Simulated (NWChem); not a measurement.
**Polarizability calculation, with input and output: AlH2O (part 2 of 3)**

AlH2O, multiplicity 2, SMILES [O][AlH2]; BLYP/6-31G, UKS (NWChem 7.3.0). The geometry comes from this level: PBE0-D4/def2-TZVP.

Geometry of the input (Å):
```
O  0.0626  -0.8563  1.4014
Al 0.0113  0.0299  -0.0804
H  -1.1496  -0.3608  -1.0760
H  1.1311  1.1268  -0.2653
```

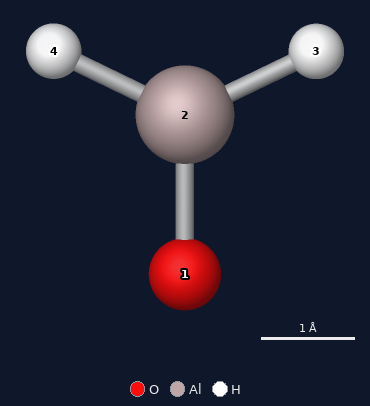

**Figure 1.** The structure as given in the input (ball-and-stick view, seen at a tilt; atoms are numbered from 1 in the order of the input). Sticks mark near contacts.

### Output, continued
```
 Vector    6  Occ=1.000000D+00  E=-2.574703D+00
              MO Center=  1.1D-02,  3.0D-02, -8.0D-02, r^2= 1.3D-01
   Bfn.  Coefficient  Atom+Function         Bfn.  Coefficient  Atom+Function
  ----- ------------  ---------------      ----- ------------  ---------------
    12      0.795678  2 Al px                13      0.518982  2 Al py
    14      0.282838  2 Al pz                16      0.029909  2 Al px

 Vector    7  Occ=1.000000D+00  E=-8.580282D-01
              MO Center=  5.8D-02, -7.8D-01,  1.3D+00, r^2= 4.9D-01
   Bfn.  Coefficient  Atom+Function         Bfn.  Coefficient  Atom+Function
  ----- ------------  ---------------      ----- ------------  ---------------
     6      0.533667  1 O  s                  2      0.507483  1 O  s
     1     -0.227255  1 O  s                  5     -0.090638  1 O  pz
     9     -0.069147  1 O  pz                11     -0.067671  2 Al s
    15      0.067698  2 Al s                 14     -0.054966  2 Al pz
     4      0.054206  1 O  py                 8      0.041353  1 O  py

 Vector    8  Occ=1.000000D+00  E=-3.886656D-01
              MO Center=  6.9D-03,  1.1D-01, -2.1D-01, r^2= 2.6D+00
   Bfn.  Coefficient  Atom+Function         Bfn.  Coefficient  Atom+Function
  ----- ------------  ---------------      ----- ------------  ---------------
    15      0.525925  2 Al s                 11     -0.235794  2 Al s
    23      0.185782  3 H  s                 25      0.185813  4 H  s
     5     -0.175784  1 O  pz                24      0.176030  3 H  s
    26      0.176050  4 H  s                  6     -0.161796  1 O  s
     4      0.105137  1 O  py                 2     -0.103553  1 O  s

 Vector    9  Occ=1.000000D+00  E=-3.374491D-01
              MO Center=  4.1D-02, -4.9D-01,  7.9D-01, r^2= 2.2D+00
   Bfn.  Coefficient  Atom+Function         Bfn.  Coefficient  Atom+Function
  ----- ------------  ---------------      ----- ------------  ---------------
     3      0.430510  1 O  px                 4      0.280789  1 O  py
     7      0.266415  1 O  px                16      0.225675  2 Al px
     8      0.173763  1 O  py                 5      0.153052  1 O  pz
    17      0.147202  2 Al py                23     -0.135114  3 H  s
    25      0.135107  4 H  s                 12     -0.095360  2 Al px

 Vector   10  Occ=1.000000D+00  E=-2.947054D-01
              MO Center=  4.9D-02, -6.2D-01,  1.0D+00, r^2= 2.1D+00
   Bfn.  Coefficient  Atom+Function         Bfn.  Coefficient  Atom+Function
  ----- ------------  ---------------      ----- ------------  ---------------
     5      0.489132  1 O  pz                 9      0.305260  1 O  pz
     4     -0.292519  1 O  py                18     -0.237279  2 Al pz
     8     -0.182557  1 O  py                 6      0.144051  1 O  s
    17      0.141940  2 Al py                24      0.132579  3 H  s
    26      0.132632  4 H  s                 14      0.114200  2 Al pz

 Vector   11  Occ=1.000000D+00  E=-2.832827D-01
              MO Center=  1.6D-02, -4.7D-02,  4.7D-02, r^2= 3.2D+00
   Bfn.  Coefficient  Atom+Function         Bfn.  Coefficient  Atom+Function
  ----- ------------  ---------------      ----- ------------  ---------------
    24      0.330377  3 H  s                 26     -0.330334  4 H  s
     3      0.322351  1 O  px                 7      0.232668  1 O  px
    23      0.228859  3 H  s                 25     -0.228827  4 H  s
     4      0.210231  1 O  py                16     -0.171502  2 Al px
     8      0.151743  1 O  py                 5      0.114623  1 O  pz

 Vector   12  Occ=1.000000D+00  E=-2.748214D-01
              MO Center=  5.8D-02, -7.8D-01,  1.3D+00, r^2= 9.6D-01
   Bfn.  Coefficient  Atom+Function         Bfn.  Coefficient  Atom+Function
  ----- ------------  ---------------      ----- ------------  ---------------
     4      0.423066  1 O  py                 3     -0.370423  1 O  px
     8      0.297148  1 O  py                 5      0.265784  1 O  pz
     7     -0.260174  1 O  px                 9      0.186682  1 O  pz
    17      0.124232  2 Al py                16     -0.108790  2 Al px
    18      0.078094  2 Al pz                21      0.059969  2 Al py

 Vector   13  Occ=0.000000D+00  E=-7.250075D-02
              MO Center=  1.4D-02, -8.8D-03, -1.6D-02, r^2= 3.8D+00
   Bfn.  Coefficient  Atom+Function         Bfn.  Coefficient  Atom+Function
  ----- ------------  ---------------      ----- ------------  ---------------
    17      0.383459  2 Al py                21      0.376894  2 Al py
    16     -0.335782  2 Al px                20     -0.330025  2 Al px
    18      0.241008  2 Al pz                22      0.236857  2 Al pz
     4     -0.176018  1 O  py                 8     -0.170018  1 O  py
     3      0.154142  1 O  px                 7      0.148886  1 O  px

 Vector   14  Occ=0.000000D+00  E=-6.686563D-03
              MO Center=  2.8D-02, -2.6D-01,  4.1D-01, r^2= 4.4D+00
   Bfn.  Coefficient  Atom+Function         Bfn.  Coefficient  Atom+Function
  ----- ------------  ---------------      ----- ------------  ---------------
    19      0.971249  2 Al s                  6     -0.571885  1 O  s
    24     -0.496851  3 H  s                 26     -0.496853  4 H  s
    15      0.457218  2 Al s                 22      0.450349  2 Al pz
    21     -0.269186  2 Al py                 9      0.186918  1 O  pz
     5      0.161464  1 O  pz                11     -0.159704  2 Al s

 Vector   15  Occ=0.000000D+00  E= 1.650977D-02
              MO Center= -1.7D-02,  5.2D-01, -9.0D-01, r^2= 4.5D+00
   Bfn.  Coefficient  Atom+Function         Bfn.  Coefficient  Atom+Function
  ----- ------------  ---------------      ----- ------------  ---------------
    22     -0.793675  2 Al pz                24     -0.788640  3 H  s
    26     -0.788607  4 H  s                 19      0.744609  2 Al s
    21      0.474799  2 Al py                18     -0.355324  2 Al pz
     6      0.316949  1 O  s                 15      0.252535  2 Al s
    17      0.212556  2 Al py                23     -0.151240  3 H  s

 Vector   16  Occ=0.000000D+00  E= 8.585627D-02
              MO Center=  2.5D-02, -1.8D-01,  2.8D-01, r^2= 8.2D+00
   Bfn.  Coefficient  Atom+Function         Bfn.  Coefficient  Atom+Function
  ----- ------------  ---------------      ----- ------------  ---------------
    20      1.303118  2 Al px                21      0.850088  2 Al py
    24      0.686047  3 H  s                 26     -0.686021  4 H  s
    22      0.463014  2 Al pz                16     -0.150848  2 Al px
     3     -0.133581  1 O  px                 7     -0.120735  1 O  px
    23      0.107018  3 H  s                 25     -0.107017  4 H  s

 Vector   17  Occ=0.000000D+00  E= 9.132799D-02
              MO Center= -9.4D-03,  3.7D-01, -6.5D-01, r^2= 5.4D+00
   Bfn.  Coefficient  Atom+Function         Bfn.  Coefficient  Atom+Function
  ----- ------------  ---------------      ----- ------------  ---------------
    19     -1.690453  2 Al s                 15      1.627196  2 Al s
    18     -0.407757  2 Al pz                22      0.278875  2 Al pz
    17      0.243738  2 Al py                21     -0.166064  2 Al py
     6      0.161987  1 O  s                 14      0.087739  2 Al pz
     5      0.073057  1 O  pz                11     -0.062856  2 Al s

 Vector   18  Occ=0.000000D+00  E= 1.593920D-01
              MO Center=  1.2D-02,  2.6D-02, -7.4D-02, r^2= 6.2D+00
   Bfn.  Coefficient  Atom+Function         Bfn.  Coefficient  Atom+Function
  ----- ------------  ---------------      ----- ------------  ---------------
    17      0.859072  2 Al py                21     -0.837115  2 Al py
    16     -0.752204  2 Al px                20      0.732995  2 Al px
    18      0.539778  2 Al pz                22     -0.526027  2 Al pz
    13     -0.176762  2 Al py                12      0.154774  2 Al px
    14     -0.111066  2 Al pz

 Vector   19  Occ=0.000000D+00  E= 1.810788D-01
              MO Center=  5.8D-03,  1.3D-01, -2.4D-01, r^2= 3.2D+00
   Bfn.  Coefficient  Atom+Function         Bfn.  Coefficient  Atom+Function
  ----- ------------  ---------------      ----- ------------  ---------------
    16      1.246626  2 Al px                24      0.892918  3 H  s
    26     -0.893083  4 H  s                 17      0.813129  2 Al py
    18      0.443112  2 Al pz                12     -0.238071  2 Al px
     3     -0.166612  1 O  px                13     -0.155284  2 Al py
     4     -0.108681  1 O  py                 7     -0.099149  1 O  px

 Vector   20  Occ=0.000000D+00  E= 2.528491D-01
              MO Center=  2.7D-02, -2.4D-01,  3.6D-01, r^2= 4.2D+00
   Bfn.  Coefficient  Atom+Function         Bfn.  Coefficient  Atom+Function
  ----- ------------  ---------------      ----- ------------  ---------------
    18      1.402152  2 Al pz                15      0.948521  2 Al s
    22     -0.866450  2 Al pz                17     -0.838577  2 Al py
    19     -0.646970  2 Al s                 21      0.518149  2 Al py
     9      0.492073  1 O  pz                 6     -0.320954  1 O  s
     8     -0.294286  1 O  py                 5      0.279973  1 O  pz

 Vector   21  Occ=0.000000D+00  E= 8.502668D-01
              MO Center=  6.2D-02, -8.4D-01,  1.4D+00, r^2= 1.4D+00
   Bfn.  Coefficient  Atom+Function         Bfn.  Coefficient  Atom+Function
  ----- ------------  ---------------      ----- ------------  ---------------
     8      0.762415  1 O  py                 7     -0.667688  1 O  px
     4     -0.645152  1 O  py                 3      0.564958  1 O  px
     9      0.479371  1 O  pz                 5     -0.405540  1 O  pz
    21     -0.105314  2 Al py                17     -0.095892  2 Al py
    20      0.092351  2 Al px                16      0.083888  2 Al px

 Vector   22  Occ=0.000000D+00  E= 8.536836D-01
              MO Center= -8.5D-03,  3.7D-01, -6.4D-01, r^2= 4.1D+00
   Bfn.  Coefficient  Atom+Function         Bfn.  Coefficient  Atom+Function
  ----- ------------  ---------------      ----- ------------  ---------------
    24      1.353905  3 H  s                 26      1.353688  4 H  s
    23     -0.947678  3 H  s                 25     -0.947397  4 H  s
    19     -0.926863  2 Al s                 22      0.410104  2 Al pz
     9     -0.294178  1 O  pz                21     -0.245422  2 Al py
    15     -0.219981  2 Al s                 18     -0.206049  2 Al pz

 Vector   23  Occ=0.000000D+00  E= 8.672546D-01
              MO Center=  3.5D-02, -3.8D-01,  6.0D-01, r^2= 3.4D+00
   Bfn.  Coefficient  Atom+Function         Bfn.  Coefficient  Atom+Function
  ----- ------------  ---------------      ----- ------------  ---------------
     7      0.716585  1 O  px                23     -0.627026  3 H  s
    25      0.627459  4 H  s                  3     -0.567896  1 O  px
    24      0.516000  3 H  s                 26     -0.516605  4 H  s
     8      0.467346  1 O  py                 4     -0.370388  1 O  py
    16     -0.294959  2 Al px                 9      0.254799  1 O  pz

 Vector   24  Occ=0.000000D+00  E= 9.289317D-01
              MO Center=  1.9D-02, -9.5D-02,  1.3D-01, r^2= 4.9D+00
   Bfn.  Coefficient  Atom+Function         Bfn.  Coefficient  Atom+Function
  ----- ------------  ---------------      ----- ------------  ---------------
    24      1.380765  3 H  s                 26     -1.380830  4 H  s
    20      0.800499  2 Al px                23     -0.765023  3 H  s
    25      0.765037  4 H  s                  7     -0.695618  1 O  px
    21      0.522133  2 Al py                 3      0.479440  1 O  px
     8     -0.453700  1 O  py                 4      0.312703  1 O  py

 Vector   25  Occ=0.000000D+00  E= 9.651573D-01
              MO Center=  7.2D-02, -1.0D+00,  1.7D+00, r^2= 1.7D+00
   Bfn.  Coefficient  Atom+Function         Bfn.  Coefficient  Atom+Function
  ----- ------------  ---------------      ----- ------------  ---------------
     9      1.177728  1 O  pz                 5     -0.747814  1 O  pz
    15      0.710267  2 Al s                  8     -0.704372  1 O  py
    19     -0.537979  2 Al s                 18      0.526760  2 Al pz
     4      0.447253  1 O  py                 2     -0.421555  1 O  s
    17     -0.315018  2 Al py                22     -0.277062  2 Al pz

 Vector   26  Occ=0.000000D+00  E= 1.225354D+00
              MO Center=  4.9D-02, -6.3D-01,  1.0D+00, r^2= 1.5D+00
   Bfn.  Coefficient  Atom+Function         Bfn.  Coefficient  Atom+Function
  ----- ------------  ---------------      ----- ------------  ---------------
     6      2.216071  1 O  s                  2     -1.606685  1 O  s
     9     -0.749270  1 O  pz                15     -0.627143  2 Al s
    18     -0.622352  2 Al pz                 8      0.448109  1 O  py
    17      0.372197  2 Al py                19     -0.339990  2 Al s
     5      0.290048  1 O  pz                 4     -0.173468  1 O  py

                     DFT Final Beta Molecular Orbital Analysis
                     -----------------------------------------

 Vector    1  Occ=1.000000D+00  E=-5.547214D+01
              MO Center=  1.1D-02,  3.0D-02, -8.0D-02, r^2= 5.5D-03
   Bfn.  Coefficient  Atom+Function         Bfn.  Coefficient  Atom+Function
  ----- ------------  ---------------      ----- ------------  ---------------
    10      0.997238  2 Al s

 Vector    2  Occ=1.000000D+00  E=-1.881329D+01
              MO Center=  6.3D-02, -8.6D-01,  1.4D+00, r^2= 1.5D-02
   Bfn.  Coefficient  Atom+Function         Bfn.  Coefficient  Atom+Function
  ----- ------------  ---------------      ----- ------------  ---------------
     1      0.995015  1 O  s                  2      0.027887  1 O  s

 Vector    3  Occ=1.000000D+00  E=-3.968215D+00
              MO Center=  1.1D-02,  3.0D-02, -8.0D-02, r^2= 1.3D-01
   Bfn.  Coefficient  Atom+Function         Bfn.  Coefficient  Atom+Function
  ----- ------------  ---------------      ----- ------------  ---------------
    11      1.025753  2 Al s                 10     -0.262108  2 Al s
    15      0.031633  2 Al s

 Vector    4  Occ=1.000000D+00  E=-2.581013D+00
              MO Center=  1.1D-02,  3.0D-02, -8.0D-02, r^2= 1.3D-01
   Bfn.  Coefficient  Atom+Function         Bfn.  Coefficient  Atom+Function
  ----- ------------  ---------------      ----- ------------  ---------------
    13      0.674537  2 Al py                12     -0.590664  2 Al px
    14      0.423938  2 Al pz

 Vector    5  Occ=1.000000D+00  E=-2.577196D+00
              MO Center=  1.1D-02,  3.0D-02, -8.1D-02, r^2= 1.3D-01
   Bfn.  Coefficient  Atom+Function         Bfn.  Coefficient  Atom+Function
  ----- ------------  ---------------      ----- ------------  ---------------
    14      0.850157  2 Al pz                13     -0.508505  2 Al py
    18      0.030971  2 Al pz                12      0.029472  2 Al px
```

Run time: the NWChem run behind this (4 atoms in its input) took 20 s (wall time) on one thread of Intel Xeon Platinum 8259CL (Skylake/Cascade Lake). Launch command: `nwchem alh2o.nw > alh2o.out`. The host was shared, so the time is rough.
